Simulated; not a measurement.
CH4Si (SMILES C[SiH]): methods side by side

CH4Si has 6 atoms, charge 0, and is taken as a singlet. As SMILES, `C[SiH]`. The shape is that of a PBE0-D4/def2-TZVP optimisation.

| atom | x (Å) | y (Å) | z (Å) |
| --- | --- | --- | --- |
| C | -0.0935 | -0.3660 | -0.3703 |
| Si | 0.9173 | 0.2098 | 1.1223 |
| H | -1.1569 | -0.4101 | -0.1022 |
| H | 0.2150 | -1.3356 | -0.7630 |
| H | -0.0240 | 0.3820 | -1.1708 |
| H | 0.1422 | 1.5200 | 1.2840 |

Quantity: the energy change with the C1–H5 bond stretched from 1.098 to 2.745 Å, in eV. The values are calculated.

| level | kind | program | value (eV) | less FCI/STO-3G | CPU time (all runs) |
| --- | --- | --- | --- | --- | --- |
| PBE/STO-3G (restricted) | GGA | unnamed code | 6.52 | +1.38 | 2.6 s |
| r2SCAN/STO-3G (restricted) | meta-GGA | unnamed code | 6.98 | +1.84 | 5.6 s |
| B3LYP/STO-3G (restricted) | global hybrid | unnamed code | 7.18 | +2.04 | 1.8 s |
| CAM-B3LYP/STO-3G (restricted) | range-separated hybrid | unnamed code | 7.96 | +2.82 | 2.1 s |
| HSE06/STO-3G (restricted) | range-separated hybrid | unnamed code | 7.53 | +2.39 | 2.2 s |
| RPA@PBE/STO-3G (restricted) | RPA | unnamed code | 6.18 | +1.04 | 3.7 s |
| MP2/STO-3G (restricted) | perturbation theory | unnamed code | 6.86 | +1.72 | 0.21 s |
| CCSD(T)/STO-3G (restricted) | coupled cluster or CI | unnamed code | 5.02 | -0.12 | 0.26 s |
| FCI/STO-3G | exact in the basis | unnamed code | 5.14 | 0.00 | 8.1 s |

FCI/STO-3G is exact within its basis and frozen core, so for wave-function methods in that basis the difference is their error; functionals converge differently with the basis, so for them it is only a difference. The first shape isn't each level's own minimum. The values span 5.02 to 7.96 eV. All rows use very small basis sets, so none should be taken for the real molecule's value. In so small a basis fixed costs decide the times, and correlated methods can beat functionals. CPU times are rough (shared hosts).

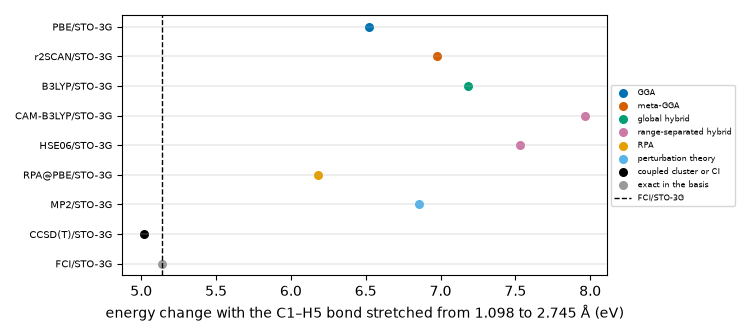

The values of the table, level by level.

Hardware for the timed run behind this: one thread of Arm Neoverse V2. The machine was shared, and the program was a development build.
